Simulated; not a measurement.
Single-point calculation, with input and output: GdAg₂

System: GdAg₂ (3 atoms in the cell).
Method: DFT PBE+U, scalar-relativistic, plane waves, PAW, Ueff = 6 eV on Gd f, spin-polarised.

The structure was built on a prototype by a generator; it need not be a known phase. It belongs to a series of runs on one base structure; here: bulk in the cell of the (1 1 0) plane. Figures and captions count atoms from 1; the log counts them from 0 in places.

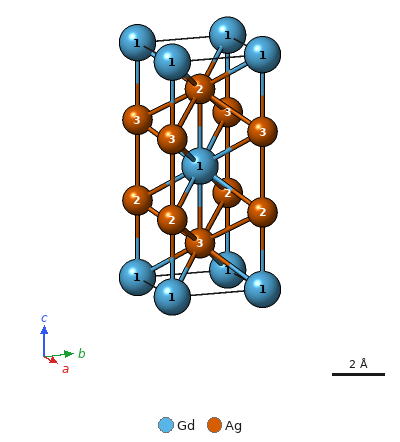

*The input geometry (ball-and-stick view of the cell 2 times as large as that of the calculation, set on its symmetry axes, seen slightly off an axis; atoms are numbered from 1 in the order of the input).*

Near neighbours in the crystal (not all of them lie inside the picture): Gd has 10 Ag at 3.09 to 3.12 Å; Ag has 5 Ag at 3.05 to 3.23 Å and 5 Gd at 3.09 to 3.12 Å.

**Key numbers**

| quantity | value |
| --- | --- |
| outcome | converged |
| space group (tolerance 0.01 Å) | I4/mmm (139) |
| electrons treated | 56 |
| free energy | −24514.0733 eV |
| Fermi energy | 15.020 eV |
| gap on the k-point mesh | none (metallic) |
| net moment of the cell | 7.30 μB |
| integrated absolute moment | 7.35 μB |
| pressure | 0.00 GPa |
| largest force (length of the vector) | 0.001 eV/Å |
| hardware | 8 threads of Arm Neoverse N1, 16 GiB of memory available, shared host |
| wall time | 8.1 s (CPU time 59 s) |
| peak memory | 0.91 GiB |

**Remarks**

The electronic state found may not be the lowest one. The program warns: the state was not tested for a lower one; the k-point mesh lowers the symmetry that the run can use. DFT+U on an f shell has many self-consistent states, and spin–orbit coupling is left out here.

**Input**
```yaml
crystal:
  lattice:
    - [5.4058867262, 0.0, 0.0]
    - [2.7655091086, 4.6449510941, 0.0]
    - [1.3201888088, -2.3224755471, 2.6714773362]
  atoms:
    - { symbol: Gd, position: [0.0, 0.0, 0.0], spin: 7.82 }
    - { symbol: Ag, position: [0.6716629522, 0.6716629522, 0.0] }
    - { symbol: Ag, position: [0.3283370478, 0.3283370478, 0.0] }
basis:
  ecutwfc: 420
kpoints:
  mp_grid: { grid: [6, 6, 10] }
hamiltonian:
  xc: pbe
  hubbard: { sites: [{ species: Gd, l: f, u_eff: 6.0 }] }
scf:
  occupations: { method: gaussian, width: 0.1 }
  lower_state_search: "off"
output:
  forces: true
  stress: true
  eigenvalues: true
  hubbard: { sites: [{ species: Gd, l: f }] }
  populations: true
magnetization:
  spin_polarized: true
checkpoint:
  read: start.run
  write: ck
  compress: false
  write_wavefunctions: false
  write_every: 100000
```

Run as:
```bash
dft run input.yaml --threads 8 --pin off --max-ram 14336MiB --backend cpu --events-out ev --progress --plain --runs-dir out
```

**What the program printed**
```
Warning: crystal.symmetry: narrowed to the stabiliser of the k-point mesh — unitary ops 16 → 4; excluded 12 operations that carry a point of the 6×6×10 mesh (shift [0, 0, 0]) off the mesh (the run samples exactly the mesh kpoints.mp_grid names, as under crystal.symmetry.detect: false, and its converged state has the mesh's symmetry, not the crystal's; ε∞, the Born charges and the force constants of a linear response (`dielectric:` by the response, `phonons.method: dfpt`) are averaged over those of the crystal's operations that the state keeps within a tolerance, where `mesh_tensors`, `unaveraged_element` or `gamma_mean_max_change_ev_ang2` stands beside them; a row that `dielectric.field_direction` solves alone is averaged likewise, with nothing beside; a Γ-centred mesh of equal divisions is mapped onto itself by every operation and keeps the whole group, as does a half-shifted one under kpoints.further_shifts: images)
Gd: projections on atomic orbitals take those of the free atom [Kr 4d10] 4f7 5s2 5p6 5d1 6s2, of charge +0.00 (hamiltonian.pseudopotentials.projection_atoms); the dataset's partial waves leave at most 2.5e-4 of an orbital's norm unspanned inside its sphere
Ag: projections on atomic orbitals take those of the free atom [Ar 3d10] 4s2 4p6 4d10 5s1, of charge +0.00 (hamiltonian.pseudopotentials.projection_atoms); the dataset's partial waves leave at most 1.2e-5 of an orbital's norm unspanned inside its sphere
Engine: dft, aarch64-unknown-linux-gnu
Pseudopotentials: kind: paw
Pseudopotential: Gd, paw, valence charge 18, recommended cutoff 420 eV (normal), Gd.paw
Pseudopotential: Ag, paw, valence charge 19, recommended cutoff 420 eV (normal), Ag.paw
Functional definition: PBE
  parameter kappa = 0.804
  parameter beta = 0.06672455060314922
  exchange = pbe_x(kappa = kappa, mu = beta*pi^2/3)
  correlation = pbe_c(beta = beta)
Crystal: 3 atoms, lattice volume = 67.081 Å³
Basis set: ecut = 420 eV, 1299 PW (Γ), exchange–correlation on 80×80×54 points (8 copies of the dense FFT grid, shifted against one another)
Bands: 39, of which v1, the nominal top of the filled ones, is band 28 counted from 1 (27 counted from 0)
Symmetry: 4 space group operations
k-points: 110 of 360
Non-local potential: Gd, projectors of the file, l = 0: 3, l = 1: 2, l = 2: 2, l = 3: 3
Non-local potential: Ag, projectors of the file, l = 0: 3, l = 1: 2, l = 2: 2, l = 3: 1
PAW form: soft (Blöchl's): semilocal exchange-correlation on the pseudo side does not see the compensation charge
PAW one-centre angular grid: Gd, 590 points (default); XC on 64 Gauss nodes
PAW one-centre angular grid: Ag, 590 points (default); XC on 64 Gauss nodes
Initial density: read from a saved state, or passed on in memory by an earlier SCF of this step, an earlier step, the calling program or the single point that the run made first
Stability of the state it starts from, as read at its close in the collinear treatment: not read negative (Ritz values of 1 − χ₀K, real part plus size of imaginary part, from 0.97 to 1.1, by its mixing steps under the symmetry group of the SCF that read it); its run was given moments
Starting moments: Σ|m| = 7.82 μB on 1 of 3 sites; this step starts from the density that it was given
Initial wavefunctions: pseudopotential atomic-orbital guess
Functional: x = pbe(κ = 0.804, μ = 0.2195149727645171), c = pbe(β = 0.06672455060314922)
iter 1 solved again at ethr=2.99e-7 eV; its pass at ethr=3.10e-3 eV (dr2=1.67e-4 eV) is discarded
SCF iter   1: F=—  HF=-24514.073184 eV  |F-HF|=—  |Δ(HF+E_count)|=         —  Δρ=3.83e-4 (↑2.46e-4 ↓3.83e-4)  dr2=1.59e-4  dr2_m=3.48e-5  M=7.305 μB ∫|m|=7.355 μB  β_m=0.30  ethr=2.99e-7  ⟨swp⟩=3.4  Hψ=52587  notcnv=0
preconditioner: auto → Kerker (q_TF=auto, 2.647 Å⁻¹)  [metal: Δε(μ)=0.042 eV  Ē_g=11.498 eV  σ=0.100 eV  W_gap=0.23  n_scr=22 (ndim 8)  ℏωp=27.9 eV  f_vac=0.000  D(μ)=1.40/eV (n_scr^D=10)]
spin=Collinear: Kerker preconditioning applied to the charge; magnetization (m = ρ↑ − ρ↓) channel mixes plain (no charge-response kernel on spin).
SCF iter   2: F=—  HF=-24514.073231 eV  |F-HF|=—  |Δ(HF+E_count)|=   4.77e-5  Δρ=2.99e-4 (↑1.90e-4 ↓2.99e-4)  dr2=1.06e-4  dr2_m=2.10e-5  M=7.304 μB ∫|m|=7.354 μB  β_m=0.61  ethr=2.84e-7  ⟨swp⟩=1.1  Hψ=8591  notcnv=0
SCF iter   3: F=—  HF=-24514.073304 eV  |F-HF|=—  |Δ(HF+E_count)|=   7.30e-5  Δρ=4.38e-5 (↑2.92e-5 ↓4.38e-5)  dr2=4.44e-6  dr2_m=2.62e-7  M=7.304 μB ∫|m|=7.353 μB  β_m=0.80  ethr=1.89e-7  ⟨swp⟩=2.0  Hψ=12904  notcnv=0
SCF iter   4: F=—  HF=-24514.073304 eV  |F-HF|=—  |Δ(HF+E_count)|=   5.62e-7  Δρ=1.58e-5 (↑1.30e-5 ↓1.58e-5)  dr2=5.18e-7  dr2_m=3.61e-8  M=7.304 μB ∫|m|=7.353 μB  β_m=0.83  ethr=7.93e-9  ⟨swp⟩=2.1  Hψ=12725  notcnv=0
SCF iter   5: F=-24514.073304 eV  HF=-24514.073304 eV  |F-HF|=2.63e-9  |Δ(HF+E_count)|=   1.61e-7  Δρ=5.27e-6 (↑5.27e-6 ↓4.57e-6)  dr2=4.73e-8  dr2_m=4.89e-9  M=7.304 μB ∫|m|=7.353 μB  ethr=1.79e-10  ⟨swp⟩=6.3  Hψ=35705  notcnv=0
SCF 1 converged in 5 iterations: F = -24514.073304 eV  dr2 = 4.73e-8
  greatest PAW one-centre occupation: 1.001 electrons in one spin orbital (limit 2), on the Ag atom at site 2 (counted from 0), in its partial waves of l = 0
SCF converged after 5 iterations
Magnetization: 7.3037 μB (31.6518 up, 24.3482 down)
Absolute magnetization: 7.3540 μB (∫|ρ↑−ρ↓|, with the PAW one-centre terms)
Spin contamination: 0.0121 ħ² per cell (⟨S²⟩ above its minimum at these occupations)
Per-site moments (μB) at R_I (Å): [(7.116819936290568, 1.273035266076157), (-0.0004961930982004637, 1.2583232366700479), (-0.0004961930982005611, 1.2583232366700479)]
Free energy (F): -24514.073304 eV
Harris-Foulkes:  -24514.073304 eV  (|F-HF|=2.63e-9)
Internal energy: -24514.066340 eV  (E = F + TS)
E sigma→0 (E₀):  -24514.069822 eV
Entropy (-TS):   -0.006964 eV (-2.321 meV/atom)
Fermi energy:    15.019620 eV
--- Per-component energies (eV) ---
  E_band       = -584.630908
  E_kinetic    = 1458.193204
  E_local      = -6895.258807  (includes V_loc(G=0)·N_el)
  E_nonlocal   = 441.751965
  E_hartree    = 3038.817346
  E_xc         = -604.646028
  E_vxc        = -724.752727  (∫ρ·V_xc dr)
  E_hubbard    = 0.050122  (on-site DFT+U / exact-exchange correction)
  E_vhub       = -20.937064  (the Hubbard potential's part of the band-sum identity)
  E_paw        = -14249.146402  (= ΣΔE_a)
  E_vpaw       = -921.273683  (= ΣTr[D̂ρ^β])
  E_aug_tail   = 0.000613  (compensation charges beyond the density's cutoff)
  E_ewald      = -7703.828354
  E_smearing   = -0.006964  (= −TS)
  E_closure    = -0.000000  (closes the sum)
  Σ components = -24514.073304   (vs F -24514.073304, Δ=0.00e0)
--- Forces (eV/Å), atoms counted from 1 ---
  atom   1  Gd     0.00000000    -0.00000000     0.00000000
  atom   2  Ag     0.00107371     0.00061034     0.00000000
  atom   3  Ag    -0.00107371    -0.00061034    -0.00000000
  max |Σ_I F_I| component: 0.00e0 eV/Å
--- Stress (GPa, compression-positive) ---
        0.006319       0.018469       0.020729
        0.018469      -0.015674      -0.036466
        0.020729      -0.036466       0.016775
  P = ⅓ Tr σ = 0.0025 GPa (0.025 kbar)
--- Band table (eV; the first three rows and the last of 220) ---
  k-point 0 ↑: bands = ["-77.3360", "-77.3308", "-40.8228", "-40.7976", "-40.7950", "-40.7944", "-40.7669", "-40.7664", "-30.7697", "-8.1369", "-8.0140", "-8.0125", "6.4717", "6.4979", "6.4994", "6.4994", "6.5216", "6.5372", "6.5379", "8.3595", "9.6324", "9.9079", "10.0641", "10.1622", "10.3263", "10.3267", "10.3770", "10.5186", "10.5191", "11.0768", "13.7079", "15.2363", "16.4070", "16.4084", "17.2895", "18.6602", "22.3262", "23.7727", "23.7731"]
  k-point 1 ↑: bands = ["-77.3358", "-77.3310", "-40.8228", "-40.8017", "-40.7955", "-40.7882", "-40.7691", "-40.7667", "-30.7676", "-8.1320", "-8.0354", "-8.0342", "6.4792", "6.4994", "6.5001", "6.5014", "6.5200", "6.5309", "6.5348", "8.6268", "9.6782", "9.8891", "10.0333", "10.1115", "10.2714", "10.3295", "10.3440", "10.5009", "10.6593", "11.0411", "13.9412", "15.3807", "15.8949", "16.1505", "18.2290", "18.2393", "22.3251", "22.3888", "22.9008"]
  k-point 2 ↑: bands = ["-77.3351", "-77.3316", "-40.8223", "-40.8044", "-40.7969", "-40.7797", "-40.7764", "-40.7664", "-30.7620", "-8.1202", "-8.0916", "-8.0874", "6.4980", "6.4999", "6.5051", "6.5068", "6.5164", "6.5175", "6.5298", "9.2137", "9.7791", "9.8104", "9.9202", "10.2005", "10.2007", "10.3483", "10.3491", "10.5429", "10.8014", "11.0649", "14.4462", "15.4784", "15.5828", "15.8475", "17.1481", "19.0714", "21.4371", "22.3980", "22.5075"]
  k-point 109 ↓: bands = ["-77.3420", "-77.3412", "-40.8280", "-40.8171", "-40.8092", "-40.8075", "-40.7725", "-40.7723", "-27.6080", "-5.9574", "-5.9558", "-5.8018", "9.4133", "9.8384", "10.0296", "10.0492", "10.2315", "10.3584", "10.4027", "10.7796", "10.7974", "10.8252", "12.8941", "13.9202", "15.1536", "16.6077", "16.6939", "17.0790", "17.7375", "17.7593", "17.8177", "17.8255", "17.8740", "17.8837", "18.2925", "19.4214", "21.0115", "22.0862", "23.1447"]
Occupation matrices written to [file]
--- Löwdin populations: 3 sites ---
  site symbol       q [e]    m [muB]
     0     Gd     18.2315     7.3166
     1     Ag     18.7279    -0.0237
     2     Ag     18.7279    -0.0237
  spilling = 0.005584 (of n_electrons = 56.000000)
--- Occupation matrices: 1 shell (run DFT+U table (all-electron-ortho-atomic); ε = 3.03e-4) ---
  Gd0 f_4F: site group D4h (4/mmm)
  Gd0 f_4F up     Tr n = 6.9978  λ = 1.000 1.000 1.000 1.000 1.000 1.000 1.000  [7× z3 0.14 Eu(0.57)]
  Gd0 f_4F dn     Tr n = 0.0146  λ = 0.001 0.001 0.002 0.002 0.002 0.003 0.003  [3× z(x2-y2) 0.33 Eu(0.67) | 2× y(3x2-y2) 0.50 B1u(0.50) | 2× z3 0.49 Eu(1.00)]
  Tr n, λ and their labels are of the run-group-symmetrised matrices; stabiliser: 8 of 32 elements of G0×{1,Θ} (closed), max defect 5.7e-5 at τ = 6.4e-5
```

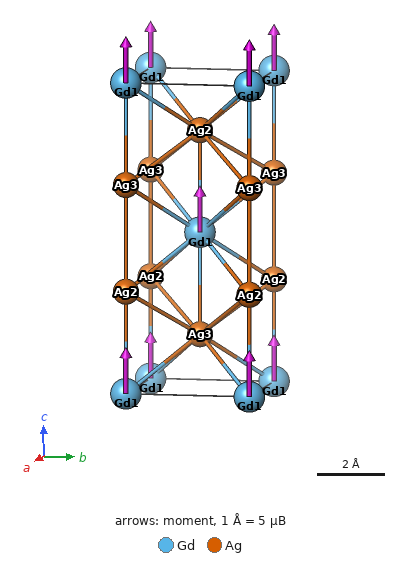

*Magnetic moments of the sites as pink arrows (ball-and-stick view of the cell 2 times as large as that of the calculation, set on its symmetry axes, seen slightly off an axis; atoms are numbered from 1 in the order of the input); small moments hardly show. The run is collinear, so the axis drawn is arbitrary.*

Site moments: Gd1 (7.12 μB). They are counted near the atoms and needn't add up to the moment of the cell.

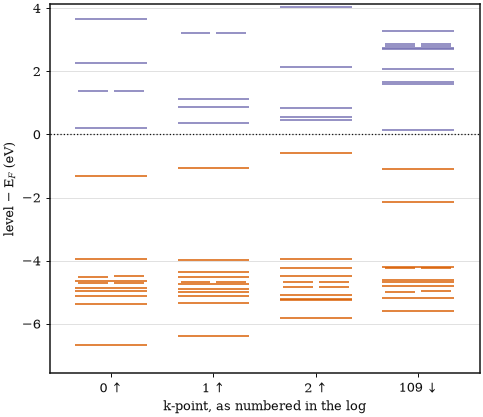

*Kohn–Sham levels near the Fermi level (dotted) at the few k-points that the log prints; levels within 0.02 eV of each other stand side by side.*

The system is metallic on the full mesh.
